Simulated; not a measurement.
Molecular dynamics, with input and output: BH4SCl (part 1 of 4)

- system: BH4SCl
- method: RKS B3LYP/def2-SVP

It belongs to a series of runs on one base structure; here: dynamics from the highest image of the converged band.

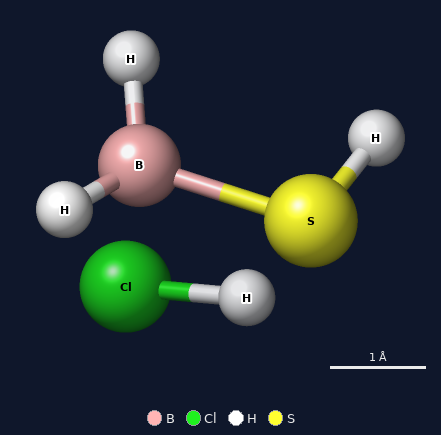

**Figure 1.** The input geometry (ball-and-stick view, seen at a tilt).

## Input
```yaml
crystal:
  periodic: [false, false, false]
  atoms:
    - { symbol: B, position_ang: [0.119358, -0.359841, -0.045544] }
    - { symbol: Cl, position_ang: [-0.21788, 0.184965, 2.001212] }
    - { symbol: H, position_ang: [1.202221, 0.092817, -0.292155] }
    - { symbol: H, position_ang: [-0.868631, -0.033207, -0.64048] }
    - { symbol: S, position_ang: [0.263038, -2.26596, 0.341688] }
    - { symbol: H, position_ang: [-1.051817, -2.583101, 0.270158] }
    - { symbol: H, position_ang: [0.035911, -1.284575, 1.73852] }
basis:
  gaussian: { orbitals: def2-SVP }
hamiltonian:
  xc: b3lyp
md:
  timestep: 0.5
  n_steps: 200
  ensemble: nve
  temperature: 100.0
  initial_velocities: maxwell_boltzmann
  seed: 9483
```

Launched with:
```bash
dft run input.yaml --threads 1 --pin off --max-ram 2048MiB --backend cpu --events-out ev --progress --plain --runs-dir out
```

## Log
```
Engine: dft, aarch64-unknown-linux-gnu
Functional definition: B3LYP
  parameter a0 = 0.2
  parameter ax = 0.72
  parameter ac = 0.81
  exchange = (1 - a0 - ax)*slater_x + ax*b88_x + a0*exact_x
  correlation = (1 - ac)*vwn_rpa_c + ac*lyp_c
732 factors; integrals over basis functions are off by at most 3.6e-4 eV
mean field evaluation 1: about -24091.2189 eV, gradient 1.8e1 eV
mean field evaluation 2: about -24091.2882 eV, gradient 1.9e1 eV
mean field evaluation 4: about -24092.4880 eV, gradient 7.0e-1 eV
mean field evaluation 8: about -24092.5083 eV, gradient 3.0e-2 eV
mean field -24092.50831570 eV, -885.3833501133 hartree, gradient 2.4e-5 eV, S^2 0.000000; 0 other end points of the search recorded, 0 dependent functions left out
the calculation of the forces begins
reference -24092.50852300 eV, -885.3833577316 hartree; 21, 21 occupied and 49, 49 virtual orbitals, 732 factors
md step     0: t =     0.00 fs  T =   100.0 K  F+E_penalty+E_count = -24092.50831570 eV  E_kin = 0.064630 eV  conserved = -24092.44368570 eV  (24 SCF iters)
these checks for a lower state are left out or cut short: starts, cluster_reference, orbital_swaps, neighbouring_geometries, increment
732 factors; integrals over basis functions are off by at most 3.6e-4 eV
mean field evaluation 16: about -24092.5067 eV, gradient 5.0e-1 eV
mean field -24092.50746315 eV, -885.3833187827 hartree, gradient 8.4e-6 eV, S^2 0.000000; 0 other end points of the search recorded, 0 dependent functions left out
the calculation of the forces begins
reference -24092.50767054 eV, -885.3833264042 hartree; 21, 21 occupied and 49, 49 virtual orbitals, 732 factors
md step     1: t =     0.50 fs  T =    98.7 K  F+E_penalty+E_count = -24092.50746315 eV  E_kin = 0.063788 eV  conserved = -24092.44367539 eV  (23 SCF iters)
[... from here on the SCF iterations and repeated set-up lines of each step are left out, up to the last step ...]
md step     2: t =     1.00 fs  T =    95.0 K  F+E_penalty+E_count = -24092.50506459 eV  E_kin = 0.061416 eV  conserved = -24092.44364828 eV  (23 SCF iters)
md step     3: t =     1.50 fs  T =    89.6 K  F+E_penalty+E_count = -24092.50154787 eV  E_kin = 0.057936 eV  conserved = -24092.44361139 eV  (23 SCF iters)
md step     4: t =     2.00 fs  T =    83.4 K  F+E_penalty+E_count = -24092.49749909 eV  E_kin = 0.053926 eV  conserved = -24092.44357265 eV  (23 SCF iters)
md step     5: t =     2.50 fs  T =    77.4 K  F+E_penalty+E_count = -24092.49353744 eV  E_kin = 0.049998 eV  conserved = -24092.44353933 eV  (23 SCF iters)
md step     6: t =     3.00 fs  T =    72.2 K  F+E_penalty+E_count = -24092.49019849 eV  E_kin = 0.046681 eV  conserved = -24092.44351707 eV  (23 SCF iters)
md step     7: t =     3.50 fs  T =    68.6 K  F+E_penalty+E_count = -24092.48784412 eV  E_kin = 0.044335 eV  conserved = -24092.44350896 eV  (23 SCF iters)
md step     8: t =     4.00 fs  T =    66.7 K  F+E_penalty+E_count = -24092.48661086 eV  E_kin = 0.043095 eV  conserved = -24092.44351536 eV  (23 SCF iters)
md step     9: t =     4.50 fs  T =    66.3 K  F+E_penalty+E_count = -24092.48640221 eV  E_kin = 0.042868 eV  conserved = -24092.44353448 eV  (22 SCF iters)
md step    10: t =     5.00 fs  T =    67.1 K  F+E_penalty+E_count = -24092.48692330 eV  E_kin = 0.043362 eV  conserved = -24092.44356164 eV  (22 SCF iters)
md step    11: t =     5.50 fs  T =    68.3 K  F+E_penalty+E_count = -24092.48775625 eV  E_kin = 0.044166 eV  conserved = -24092.44358991 eV  (23 SCF iters)
md step    12: t =     6.00 fs  T =    69.4 K  F+E_penalty+E_count = -24092.48846659 eV  E_kin = 0.044855 eV  conserved = -24092.44361199 eV  (23 SCF iters)
md step    13: t =     6.50 fs  T =    69.8 K  F+E_penalty+E_count = -24092.48872106 eV  E_kin = 0.045100 eV  conserved = -24092.44362101 eV  (23 SCF iters)
md step    14: t =     7.00 fs  T =    69.3 K  F+E_penalty+E_count = -24092.48839495 eV  E_kin = 0.044782 eV  conserved = -24092.44361261 eV  (23 SCF iters)
md step    15: t =     7.50 fs  T =    68.2 K  F+E_penalty+E_count = -24092.48763775 eV  E_kin = 0.044051 eV  conserved = -24092.44358678 eV  (23 SCF iters)
md step    16: t =     8.00 fs  T =    67.0 K  F+E_penalty+E_count = -24092.48686964 eV  E_kin = 0.043321 eV  conserved = -24092.44354887 eV  (23 SCF iters)
md step    17: t =     8.50 fs  T =    66.8 K  F+E_penalty+E_count = -24092.48669467 eV  E_kin = 0.043186 eV  conserved = -24092.44350904 eV  (23 SCF iters)
md step    18: t =     9.00 fs  T =    68.5 K  F+E_penalty+E_count = -24092.48774182 eV  E_kin = 0.044263 eV  conserved = -24092.44347931 eV  (23 SCF iters)
md step    19: t =     9.50 fs  T =    72.7 K  F+E_penalty+E_count = -24092.49047644 eV  E_kin = 0.047006 eV  conserved = -24092.44346999 eV  (23 SCF iters)
md step    20: t =    10.00 fs  T =    79.8 K  F+E_penalty+E_count = -24092.49504234 eV  E_kin = 0.051557 eV  conserved = -24092.44348552 eV  (25 SCF iters)
md step    21: t =    10.50 fs  T =    89.2 K  F+E_penalty+E_count = -24092.50119373 eV  E_kin = 0.057671 eV  conserved = -24092.44352277 eV  (23 SCF iters)
md step    22: t =    11.00 fs  T =   100.2 K  F+E_penalty+E_count = -24092.50834472 eV  E_kin = 0.064773 eV  conserved = -24092.44357196 eV  (23 SCF iters)
md step    23: t =    11.50 fs  T =   111.6 K  F+E_penalty+E_count = -24092.51572052 eV  E_kin = 0.072100 eV  conserved = -24092.44362015 eV  (23 SCF iters)
md step    24: t =    12.00 fs  T =   122.1 K  F+E_penalty+E_count = -24092.52255835 eV  E_kin = 0.078903 eV  conserved = -24092.44365554 eV  (23 SCF iters)
md step    25: t =    12.50 fs  T =   130.9 K  F+E_penalty+E_count = -24092.52829326 eV  E_kin = 0.084623 eV  conserved = -24092.44367057 eV  (23 SCF iters)
md step    26: t =    13.00 fs  T =   137.7 K  F+E_penalty+E_count = -24092.53267873 eV  E_kin = 0.089015 eV  conserved = -24092.44366332 eV  (24 SCF iters)
md step    27: t =    13.50 fs  T =   142.6 K  F+E_penalty+E_count = -24092.53582005 eV  E_kin = 0.092183 eV  conserved = -24092.44363699 eV  (23 SCF iters)
md step    28: t =    14.00 fs  T =   146.3 K  F+E_penalty+E_count = -24092.53812663 eV  E_kin = 0.094528 eV  conserved = -24092.44359831 eV  (23 SCF iters)
md step    29: t =    14.50 fs  T =   149.5 K  F+E_penalty+E_count = -24092.54020732 eV  E_kin = 0.096652 eV  conserved = -24092.44355548 eV  (23 SCF iters)
md step    30: t =    15.00 fs  T =   153.5 K  F+E_penalty+E_count = -24092.54273920 eV  E_kin = 0.099222 eV  conserved = -24092.44351698 eV  (23 SCF iters)
md step    31: t =    15.50 fs  T =   159.1 K  F+E_penalty+E_count = -24092.54633494 eV  E_kin = 0.102845 eV  conserved = -24092.44348968 eV  (23 SCF iters)
md step    32: t =    16.00 fs  T =   167.0 K  F+E_penalty+E_count = -24092.55143093 eV  E_kin = 0.107952 eV  conserved = -24092.44347853 eV  (23 SCF iters)
md step    33: t =    16.50 fs  T =   177.5 K  F+E_penalty+E_count = -24092.55820786 eV  E_kin = 0.114722 eV  conserved = -24092.44348598 eV  (23 SCF iters)
md step    34: t =    17.00 fs  T =   190.4 K  F+E_penalty+E_count = -24092.56655257 eV  E_kin = 0.123041 eV  conserved = -24092.44351166 eV  (23 SCF iters)
md step    35: t =    17.50 fs  T =   205.0 K  F+E_penalty+E_count = -24092.57606581 eV  E_kin = 0.132513 eV  conserved = -24092.44355232 eV  (23 SCF iters)
md step    36: t =    18.00 fs  T =   220.5 K  F+E_penalty+E_count = -24092.58611734 eV  E_kin = 0.142515 eV  conserved = -24092.44360187 eV  (28 SCF iters)
md step    37: t =    18.50 fs  T =   235.6 K  F+E_penalty+E_count = -24092.59594576 eV  E_kin = 0.152294 eV  conserved = -24092.44365187 eV  (28 SCF iters)
md step    38: t =    19.00 fs  T =   249.3 K  F+E_penalty+E_count = -24092.60479427 eV  E_kin = 0.161102 eV  conserved = -24092.44369258 eV  (28 SCF iters)
md step    39: t =    19.50 fs  T =   260.5 K  F+E_penalty+E_count = -24092.61206437 eV  E_kin = 0.168350 eV  conserved = -24092.44371468 eV  (28 SCF iters)
md step    40: t =    20.00 fs  T =   268.8 K  F+E_penalty+E_count = -24092.61746023 eV  E_kin = 0.173749 eV  conserved = -24092.44371154 eV  (28 SCF iters)
md step    41: t =    20.50 fs  T =   274.5 K  F+E_penalty+E_count = -24092.62108783 eV  E_kin = 0.177407 eV  conserved = -24092.44368126 eV  (26 SCF iters)
md step    42: t =    21.00 fs  T =   278.3 K  F+E_penalty+E_count = -24092.62347507 eV  E_kin = 0.179846 eV  conserved = -24092.44362885 eV  (28 SCF iters)
md step    43: t =    21.50 fs  T =   281.5 K  F+E_penalty+E_count = -24092.62548753 eV  E_kin = 0.181922 eV  conserved = -24092.44356582 eV  (28 SCF iters)
md step    44: t =    22.00 fs  T =   285.7 K  F+E_penalty+E_count = -24092.62814341 eV  E_kin = 0.184635 eV  conserved = -24092.44350806 eV  (28 SCF iters)
md step    45: t =    22.50 fs  T =   292.3 K  F+E_penalty+E_count = -24092.63236262 eV  E_kin = 0.188890 eV  conserved = -24092.44347220 eV  (23 SCF iters)
md step    46: t =    23.00 fs  T =   302.1 K  F+E_penalty+E_count = -24092.63871337 eV  E_kin = 0.195244 eV  conserved = -24092.44346969 eV  (23 SCF iters)
md step    47: t =    23.50 fs  T =   315.2 K  F+E_penalty+E_count = -24092.64723727 eV  E_kin = 0.203734 eV  conserved = -24092.44350307 eV  (23 SCF iters)
md step    48: t =    24.00 fs  T =   330.9 K  F+E_penalty+E_count = -24092.65741460 eV  E_kin = 0.213850 eV  conserved = -24092.44356432 eV  (23 SCF iters)
md step    49: t =    24.50 fs  T =   347.6 K  F+E_penalty+E_count = -24092.66829223 eV  E_kin = 0.224655 eV  conserved = -24092.44363702 eV  (23 SCF iters)
md step    50: t =    25.00 fs  T =   363.7 K  F+E_penalty+E_count = -24092.67874014 eV  E_kin = 0.235039 eV  conserved = -24092.44370158 eV  (28 SCF iters)
md step    51: t =    25.50 fs  T =   377.6 K  F+E_penalty+E_count = -24092.68775672 eV  E_kin = 0.244015 eV  conserved = -24092.44374131 eV  (28 SCF iters)
md step    52: t =    26.00 fs  T =   388.3 K  F+E_penalty+E_count = -24092.69472918 eV  E_kin = 0.250982 eV  conserved = -24092.44374714 eV  (28 SCF iters)
md step    53: t =    26.50 fs  T =   395.9 K  F+E_penalty+E_count = -24092.69957677 eV  E_kin = 0.255857 eV  conserved = -24092.44371933 eV  (28 SCF iters)
md step    54: t =    27.00 fs  T =   400.9 K  F+E_penalty+E_count = -24092.70274924 eV  E_kin = 0.259083 eV  conserved = -24092.44366630 eV  (28 SCF iters)
md step    55: t =    27.50 fs  T =   404.6 K  F+E_penalty+E_count = -24092.70510218 eV  E_kin = 0.261496 eV  conserved = -24092.44360636 eV  (23 SCF iters)
md step    56: t =    28.00 fs  T =   408.7 K  F+E_penalty+E_count = -24092.70766575 eV  E_kin = 0.264121 eV  conserved = -24092.44354462 eV  (23 SCF iters)
md step    57: t =    28.50 fs  T =   414.6 K  F+E_penalty+E_count = -24092.71143549 eV  E_kin = 0.267936 eV  conserved = -24092.44349959 eV  (23 SCF iters)
md step    58: t =    29.00 fs  T =   423.4 K  F+E_penalty+E_count = -24092.71713529 eV  E_kin = 0.273654 eV  conserved = -24092.44348131 eV  (23 SCF iters)
md step    59: t =    29.50 fs  T =   435.7 K  F+E_penalty+E_count = -24092.72506255 eV  E_kin = 0.281568 eV  conserved = -24092.44349468 eV  (23 SCF iters)
md step    60: t =    30.00 fs  T =   451.0 K  F+E_penalty+E_count = -24092.73501061 eV  E_kin = 0.291472 eV  conserved = -24092.44353872 eV  (23 SCF iters)
md step    61: t =    30.50 fs  T =   468.3 K  F+E_penalty+E_count = -24092.74628723 eV  E_kin = 0.302681 eV  conserved = -24092.44360609 eV  (23 SCF iters)
md step    62: t =    31.00 fs  T =   486.1 K  F+E_penalty+E_count = -24092.75783385 eV  E_kin = 0.314150 eV  conserved = -24092.44368391 eV  (25 SCF iters)
md step    63: t =    31.50 fs  T =   502.4 K  F+E_penalty+E_count = -24092.76843601 eV  E_kin = 0.324682 eV  conserved = -24092.44375442 eV  (28 SCF iters)
md step    64: t =    32.00 fs  T =   515.6 K  F+E_penalty+E_count = -24092.77700132 eV  E_kin = 0.333202 eV  conserved = -24092.44379907 eV  (28 SCF iters)
md step    65: t =    32.50 fs  T =   524.6 K  F+E_penalty+E_count = -24092.78285060 eV  E_kin = 0.339048 eV  conserved = -24092.44380292 eV  (28 SCF iters)
md step    66: t =    33.00 fs  T =   529.5 K  F+E_penalty+E_count = -24092.78594750 eV  E_kin = 0.342187 eV  conserved = -24092.44376038 eV  (28 SCF iters)
md step    67: t =    33.50 fs  T =   531.2 K  F+E_penalty+E_count = -24092.78697854 eV  E_kin = 0.343299 eV  conserved = -24092.44367909 eV  (28 SCF iters)
md step    68: t =    34.00 fs  T =   531.7 K  F+E_penalty+E_count = -24092.78721970 eV  E_kin = 0.343638 eV  conserved = -24092.44358188 eV  (22 SCF iters)
md step    69: t =    34.50 fs  T =   533.3 K  F+E_penalty+E_count = -24092.78818217 eV  E_kin = 0.344682 eV  conserved = -24092.44349998 eV  (22 SCF iters)
md step    70: t =    35.00 fs  T =   537.9 K  F+E_penalty+E_count = -24092.79113174 eV  E_kin = 0.347670 eV  conserved = -24092.44346196 eV  (22 SCF iters)
md step    71: t =    35.50 fs  T =   546.4 K  F+E_penalty+E_count = -24092.79665156 eV  E_kin = 0.353170 eV  conserved = -24092.44348195 eV  (22 SCF iters)
md step    72: t =    36.00 fs  T =   558.4 K  F+E_penalty+E_count = -24092.80442941 eV  E_kin = 0.360877 eV  conserved = -24092.44355275 eV  (22 SCF iters)
md step    73: t =    36.50 fs  T =   572.1 K  F+E_penalty+E_count = -24092.81336819 eV  E_kin = 0.369719 eV  conserved = -24092.44364903 eV  (22 SCF iters)
md step    74: t =    37.00 fs  T =   585.2 K  F+E_penalty+E_count = -24092.82197404 eV  E_kin = 0.378236 eV  conserved = -24092.44373800 eV  (23 SCF iters)
md step    75: t =    37.50 fs  T =   595.8 K  F+E_penalty+E_count = -24092.82886037 eV  E_kin = 0.385068 eV  conserved = -24092.44379226 eV  (29 SCF iters)
md step    76: t =    38.00 fs  T =   602.5 K  F+E_penalty+E_count = -24092.83317401 eV  E_kin = 0.389376 eV  conserved = -24092.44379833 eV  (29 SCF iters)
md step    77: t =    38.50 fs  T =   605.1 K  F+E_penalty+E_count = -24092.83481163 eV  E_kin = 0.391053 eV  conserved = -24092.44375823 eV  (29 SCF iters)
md step    78: t =    39.00 fs  T =   604.5 K  F+E_penalty+E_count = -24092.83439601 eV  E_kin = 0.390710 eV  conserved = -24092.44368581 eV  (23 SCF iters)
md step    79: t =    39.50 fs  T =   602.6 K  F+E_penalty+E_count = -24092.83306462 eV  E_kin = 0.389464 eV  conserved = -24092.44360082 eV  (23 SCF iters)
md step    80: t =    40.00 fs  T =   601.3 K  F+E_penalty+E_count = -24092.83216010 eV  E_kin = 0.388637 eV  conserved = -24092.44352279 eV  (23 SCF iters)
md step    81: t =    40.50 fs  T =   602.6 K  F+E_penalty+E_count = -24092.83291277 eV  E_kin = 0.389443 eV  conserved = -24092.44346931 eV  (23 SCF iters)
md step    82: t =    41.00 fs  T =   607.6 K  F+E_penalty+E_count = -24092.83617129 eV  E_kin = 0.392721 eV  conserved = -24092.44345048 eV  (22 SCF iters)
md step    83: t =    41.50 fs  T =   617.0 K  F+E_penalty+E_count = -24092.84223206 eV  E_kin = 0.398762 eV  conserved = -24092.44347005 eV  (25 SCF iters)
md step    84: t =    42.00 fs  T =   630.1 K  F+E_penalty+E_count = -24092.85077937 eV  E_kin = 0.407255 eV  conserved = -24092.44352419 eV  (23 SCF iters)
md step    85: t =    42.50 fs  T =   645.7 K  F+E_penalty+E_count = -24092.86094956 eV  E_kin = 0.417348 eV  conserved = -24092.44360163 eV  (23 SCF iters)
md step    86: t =    43.00 fs  T =   662.0 K  F+E_penalty+E_count = -24092.87151513 eV  E_kin = 0.427830 eV  conserved = -24092.44368465 eV  (23 SCF iters)
md step    87: t =    43.50 fs  T =   676.8 K  F+E_penalty+E_count = -24092.88116925 eV  E_kin = 0.437417 eV  conserved = -24092.44375216 eV  (23 SCF iters)
md step    88: t =    44.00 fs  T =   688.7 K  F+E_penalty+E_count = -24092.88886221 eV  E_kin = 0.445078 eV  conserved = -24092.44378387 eV  (23 SCF iters)
md step    89: t =    44.50 fs  T =   696.8 K  F+E_penalty+E_count = -24092.89411326 eV  E_kin = 0.450346 eV  conserved = -24092.44376765 eV  (23 SCF iters)
md step    90: t =    45.00 fs  T =   701.7 K  F+E_penalty+E_count = -24092.89719357 eV  E_kin = 0.453488 eV  conserved = -24092.44370530 eV  (23 SCF iters)
md step    91: t =    45.50 fs  T =   704.7 K  F+E_penalty+E_count = -24092.89908956 eV  E_kin = 0.455475 eV  conserved = -24092.44361501 eV  (23 SCF iters)
md step    92: t =    46.00 fs  T =   708.2 K  F+E_penalty+E_count = -24092.90121403 eV  E_kin = 0.457687 eV  conserved = -24092.44352712 eV  (23 SCF iters)
md step    93: t =    46.50 fs  T =   714.0 K  F+E_penalty+E_count = -24092.90493530 eV  E_kin = 0.461462 eV  conserved = -24092.44347306 eV  (23 SCF iters)
md step    94: t =    47.00 fs  T =   723.5 K  F+E_penalty+E_count = -24092.91109371 eV  E_kin = 0.467621 eV  conserved = -24092.44347222 eV  (23 SCF iters)
md step    95: t =    47.50 fs  T =   736.8 K  F+E_penalty+E_count = -24092.91970412 eV  E_kin = 0.476180 eV  conserved = -24092.44352365 eV  (23 SCF iters)
md step    96: t =    48.00 fs  T =   752.5 K  F+E_penalty+E_count = -24092.92996835 eV  E_kin = 0.486361 eV  conserved = -24092.44360737 eV  (23 SCF iters)
md step    97: t =    48.50 fs  T =   768.8 K  F+E_penalty+E_count = -24092.94057880 eV  E_kin = 0.496885 eV  conserved = -24092.44369397 eV  (23 SCF iters)
md step    98: t =    49.00 fs  T =   783.6 K  F+E_penalty+E_count = -24092.95016885 eV  E_kin = 0.506412 eV  conserved = -24092.44375729 eV  (23 SCF iters)
md step    99: t =    49.50 fs  T =   795.2 K  F+E_penalty+E_count = -24092.95772378 eV  E_kin = 0.513941 eV  conserved = -24092.44378237 eV  (29 SCF iters)
md step   100: t =    50.00 fs  T =   803.1 K  F+E_penalty+E_count = -24092.96282107 eV  E_kin = 0.519053 eV  conserved = -24092.44376793 eV  (23 SCF iters)
md step   101: t =    50.50 fs  T =   807.6 K  F+E_penalty+E_count = -24092.96565970 eV  E_kin = 0.521936 eV  conserved = -24092.44372335 eV  (23 SCF iters)
md step   102: t =    51.00 fs  T =   809.6 K  F+E_penalty+E_count = -24092.96691863 eV  E_kin = 0.523255 eV  conserved = -24092.44366395 eV  (23 SCF iters)
md step   103: t =    51.50 fs  T =   810.6 K  F+E_penalty+E_count = -24092.96752061 eV  E_kin = 0.523915 eV  conserved = -24092.44360582 eV  (23 SCF iters)
md step   104: t =    52.00 fs  T =   812.0 K  F+E_penalty+E_count = -24092.96837741 eV  E_kin = 0.524815 eV  conserved = -24092.44356237 eV  (23 SCF iters)
md step   105: t =    52.50 fs  T =   814.8 K  F+E_penalty+E_count = -24092.97017200 eV  E_kin = 0.526629 eV  conserved = -24092.44354283 eV  (25 SCF iters)
md step   106: t =    53.00 fs  T =   819.5 K  F+E_penalty+E_count = -24092.97320972 eV  E_kin = 0.529659 eV  conserved = -24092.44355081 eV  (23 SCF iters)
md step   107: t =    53.50 fs  T =   825.9 K  F+E_penalty+E_count = -24092.97735897 eV  E_kin = 0.533774 eV  conserved = -24092.44358447 eV  (23 SCF iters)
md step   108: t =    54.00 fs  T =   833.1 K  F+E_penalty+E_count = -24092.98208752 eV  E_kin = 0.538452 eV  conserved = -24092.44363537 eV  (23 SCF iters)
md step   109: t =    54.50 fs  T =   840.0 K  F+E_penalty+E_count = -24092.98659829 eV  E_kin = 0.542908 eV  conserved = -24092.44368998 eV  (23 SCF iters)
```

Time and hardware: the B3LYP/def2-SVP dynamics run behind this (7 atoms in its input) took 11 min of wall time on one thread of Arm Neoverse N1, with a peak memory of 0.12 GiB. The host was shared, and the program was a development build.
